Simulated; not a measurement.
C₅H₁₄FSi: several calculations on one system

## 1. Relaxation

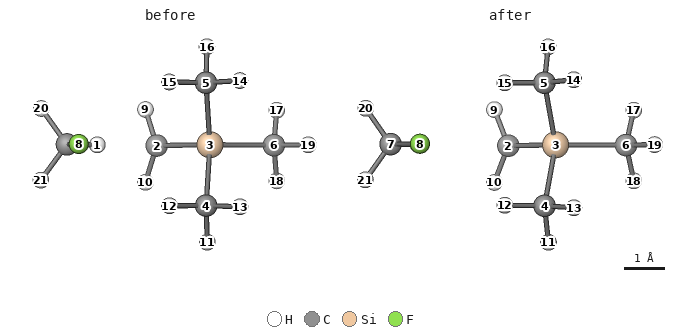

The structure of C₅H₁₄FSi (multiplicity 2) (started from a transition state, displaced along its imaginary mode) before (left) and after (right) a relaxation, at one scale.

The picture is a ball-and-stick view, seen face on.

These are results of UKS PBE0-D4/def2-TZVP, not measurements.

Input
```yaml
crystal:
  periodic: [false, false, false]
  atoms:
    - {symbol: H, position_ang: [-0.768120, 1.742175, 0.839581]}
    - {symbol: C, position_ang: [-1.428063, 0.139446, 0.378260]}
    - {symbol: Si, position_ang: [0.055659, -0.718283, -0.286722]}
    - {symbol: C, position_ang: [1.365944, -0.891561, 1.034515]}
    - {symbol: C, position_ang: [0.732731, 0.188773, -1.773863]}
    - {symbol: C, position_ang: [-0.561289, -2.415934, -0.800842]}
    - {symbol: C, position_ang: [-0.432095, 2.561953, 1.075560]}
    - {symbol: F, position_ang: [0.946673, 2.658680, 0.812110]}
    - {symbol: H, position_ang: [-2.182697, 0.569561, -0.282600]}
    - {symbol: H, position_ang: [-1.804234, -0.065809, 1.381858]}
    - {symbol: H, position_ang: [0.974135, -1.395169, 1.922113]}
    - {symbol: H, position_ang: [1.748849, 0.085852, 1.336339]}
    - {symbol: H, position_ang: [2.207214, -1.482757, 0.661644]}
    - {symbol: H, position_ang: [1.556187, -0.374927, -2.221558]}
    - {symbol: H, position_ang: [1.112783, 1.173262, -1.492087]}
    - {symbol: H, position_ang: [-0.033014, 0.324005, -2.542187]}
    - {symbol: H, position_ang: [-1.341196, -2.338155, -1.562418]}
    - {symbol: H, position_ang: [-0.977640, -2.958942, 0.051266]}
    - {symbol: H, position_ang: [0.258886, -3.008721, -1.213679]}
    - {symbol: H, position_ang: [-0.894129, 3.413092, 0.520013]}
    - {symbol: H, position_ang: [-0.536683, 2.793564, 2.162900]}
basis:
  gaussian: {orbitals: def2-TZVP}
magnetization: {spin_polarized: true, initial_magnetization: 1}
hamiltonian: {xc: pbe0, dispersion: d4}
relax: {f_tol: 0.005, max_steps: 200}
```

### Describe what moved and what it gained.

The largest moves after the best rigid fit, 0.69 Å, are those of H20 and H21. By element the largest moves are H 0.69 Å, C 0.60 Å, F 0.23 Å, Si 0.22 Å. Some distances before and after: H1–C7 0.917 → 1.093 Å, C7–F8 1.407 → 1.380 Å, C7–H20 1.116 → 1.092 Å, C2–Si3 1.838 → 1.854 Å. Among the angles between lasting bonds that change: C2–Si3–C6 104.8° → 109.2°, F8–C7–H20 105.1° → 108.9°, H1–C7–H20 113.7° → 110.1°. After 11 geometry steps the energy has fallen by 1.168 eV. Largest force component: 11 eV/Å at the start, 0.0044 eV/Å at the end. The run took about 30 s of wall time on a shared GPU.

## 2. Relaxation

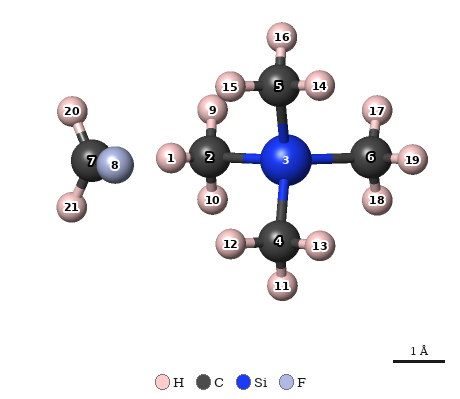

Starting structure of C5H14FSi (multiplicity 2) (started from a transition state, displaced along its imaginary mode). Style: ball-and-stick. Shown face on.

These are results of UKS PBE0-D4/def2-TZVP, not measurements.

The input:
```yaml
crystal:
  periodic: [false, false, false]
  atoms:
    - {symbol: H, position_ang: [-0.991944, 1.206971, 0.686414]}
    - {symbol: C, position_ang: [-1.323775, 0.421934, 0.462209]}
    - {symbol: Si, position_ang: [0.028453, -0.701152, -0.274039]}
    - {symbol: C, position_ang: [1.365620, -0.892866, 1.031418]}
    - {symbol: C, position_ang: [0.733419, 0.185754, -1.772545]}
    - {symbol: C, position_ang: [-0.565529, -2.406349, -0.796183]}
    - {symbol: C, position_ang: [-0.319196, 2.819531, 1.148306]}
    - {symbol: F, position_ang: [0.952441, 2.665003, 0.813268]}
    - {symbol: H, position_ang: [-2.159422, 0.534824, -0.271043]}
    - {symbol: H, position_ang: [-1.792408, -0.081363, 1.343158]}
    - {symbol: H, position_ang: [0.974697, -1.394438, 1.921590]}
    - {symbol: H, position_ang: [1.749529, 0.084115, 1.337052]}
    - {symbol: H, position_ang: [2.207963, -1.483139, 0.661170]}
    - {symbol: H, position_ang: [1.557017, -0.375403, -2.221809]}
    - {symbol: H, position_ang: [1.112889, 1.172500, -1.493928]}
    - {symbol: H, position_ang: [-0.032193, 0.324292, -2.541590]}
    - {symbol: H, position_ang: [-1.342770, -2.338755, -1.562322]}
    - {symbol: H, position_ang: [-0.979209, -2.959579, 0.051426]}
    - {symbol: H, position_ang: [0.255557, -3.001414, -1.210104]}
    - {symbol: H, position_ang: [-0.903896, 3.436105, 0.478462]}
    - {symbol: H, position_ang: [-0.527344, 2.783532, 2.209289]}
basis:
  gaussian: {orbitals: def2-TZVP}
magnetization: {spin_polarized: true, initial_magnetization: 1}
hamiltonian: {xc: pbe0, dispersion: d4}
relax: {f_tol: 0.005, max_steps: 200}
```

**Where does the relaxation end?**

Over 13 accepted moves (14 points after the start) the energy falls by 1.602 eV. Largest force component: 13 eV/Å at the start, 0.003 eV/Å at the end. The line search rejected the trial step at point 5 of the run, counted from 0. The largest move after the best rigid fit is that of H21, 0.84 Å. Largest moves by element: H 0.84 Å, C 0.70 Å, F 0.25 Å, Si 0.13 Å. Some distances before and after: H1–C2 0.881 → 1.094 Å, C2–Si3 1.906 → 1.876 Å, C2–H10 1.118 → 1.094 Å, C7–F8 1.324 → 1.332 Å. Bond angles that change, for instance: C2–Si3–C6 114.7° → 109.3°, H20–C7–H21 121.5° → 124.9°, H9–C2–H10 104.4° → 107.7°.

The structure at the end:

```xyz
21

H    -1.3986    1.0264    0.7120
C    -1.6036    0.0087    0.3673
Si   -0.0471   -0.8023   -0.2958
C     1.2460   -0.8804    1.0600
C     0.6144    0.1957   -1.7390
C    -0.4526   -2.5418   -0.8732
C     0.0686    3.3832    1.2767
F     1.1668    2.7907    0.8110
H    -2.3780    0.0657   -0.4028
H    -2.0136   -0.5542    1.2105
H     0.8824   -1.4476    1.9214
H     1.5112    0.1228    1.4033
H     2.1601   -1.3643    0.7051
H     1.5139   -0.2648   -2.1569
H     0.8741    1.2097   -1.4246
H    -0.1251    0.2691   -2.5413
H    -1.2062   -2.5298   -1.6654
H    -0.8425   -3.1500   -0.0522
H     0.4356   -3.0441   -1.2665
H    -0.3988    4.0818    0.5960
H    -0.0070    3.4257    2.3548
```

After the run, drawn alike:

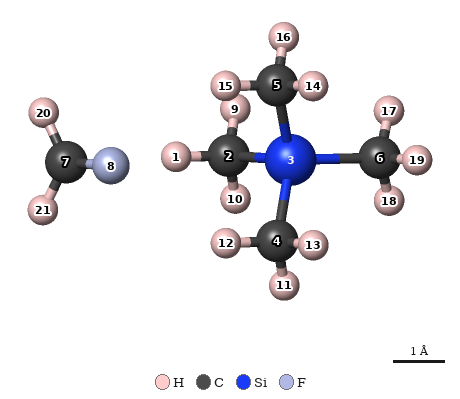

## 3. Reaction

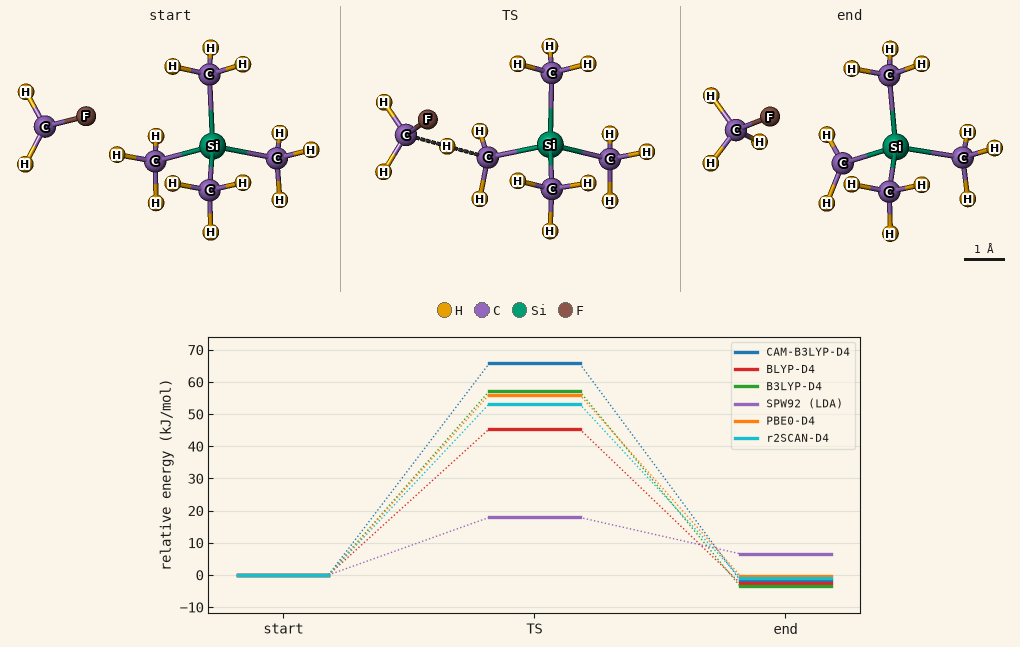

A reaction step of C$_{5}$H$_{14}$FSi (multiplicity 2), with its energy diagram. A ball-and-stick model, seen at a tilt. Dashed sticks mark bonds that form or break.

Stationary points at PBE0-D4/def2-TZVP, single-point energies with CAM-B3LYP-D4, BLYP-D4, B3LYP-D4, SPW92 (LDA), PBE0-D4, r2SCAN-D4 (def2-TZVPP where no basis is named). The energies are electronic, without zero-point or thermal terms, and both ends are the relaxed geometries reached downhill from the saddle, with any fragments still in contact.

### Describe the step and its energetics.

Counted by bonded pieces, the start holds CH₂F + C₄H₁₂Si and the end holds CH₃F + C₄H₁₁Si. From the start over the saddle to the end, a bond forms: C–H (2.83 → 1.36 → 1.09 Å). A bond breaks: C–H (1.09 → 1.34 → 2.68 Å). The saddle has one imaginary mode, 1633i cm⁻¹. With CAM-B3LYP-D4 the barrier is 65.7 kJ/mol from the start and 67.4 kJ/mol from the end, and the end lies 1.7 kJ/mol below the start.

| level | barrier from the start (kJ/mol) | barrier from the end (kJ/mol) | the end less the start (kJ/mol) |
| --- | --- | --- | --- |
| CAM-B3LYP-D4 | 65.7 | 67.4 | −1.7 |
| BLYP-D4 | 45.4 | 47.9 | −2.6 |
| B3LYP-D4 | 57.1 | 60.7 | −3.6 |
| SPW92 (LDA) | 17.9 | 11.3 | 6.6 |
| PBE0-D4 | 56.1 | 56.3 | −0.3 |
| r2SCAN-D4 | 53.2 | 54.0 | −0.8 |

Limits of the set-up: the start holds two separate molecules, 2.8 Å apart at their closest, whose relative position is a soft coordinate.

## 4. Reaction

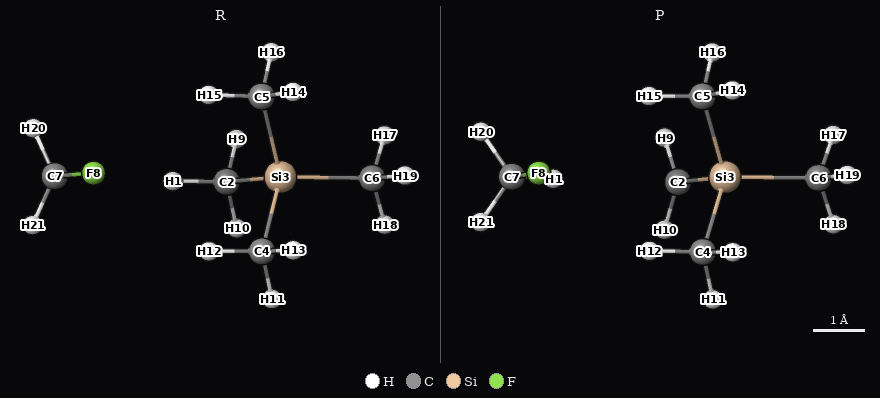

Reactant (R) and product (P) of one elementary step of C5H14FSi (multiplicity 2). The picture is a ball-and-stick view, seen face on.

Stationary points at PBE0-D4/def2-TZVP, single-point energies with PBE0-D4 (def2-TZVPP where no basis is named). The energies are electronic, without zero-point or thermal terms, and both ends are the relaxed geometries reached downhill from the saddle, with any fragments still in contact.

Question: Predict the saddle point between them and the barrier.

Answer: Counted by bonded pieces, R holds CH₂F + C₄H₁₂Si and P holds CH₃F + C₄H₁₁Si. From R over the saddle to P, a bond forms: H1–C7 (2.83 → 1.36 → 1.09 Å). A bond breaks: H1–C2 (1.09 → 1.34 → 2.68 Å). The saddle has one imaginary mode, 1633i cm⁻¹. With PBE0-D4 the barrier is 56.1 kJ/mol from R and 56.3 kJ/mol from P, and P lies 0.3 kJ/mol below R.

The saddle point in the same view, with dashed sticks for the bonds that form or break:

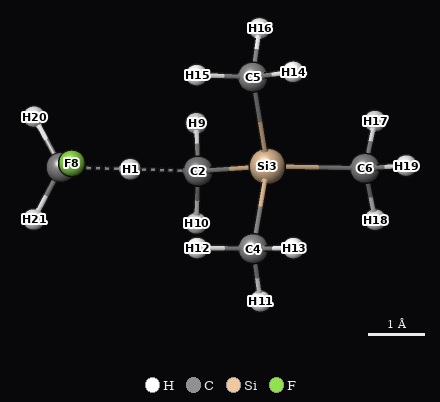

Limits of the set-up: the start holds two separate molecules, 2.8 Å apart at their closest, whose relative position is a soft coordinate.

Hardware for the timed runs behind this: one NVIDIA H100 GPU, with 4 threads of AMD EPYC 7R13. The hosts and some GPUs were shared with other jobs. The program was a development build.
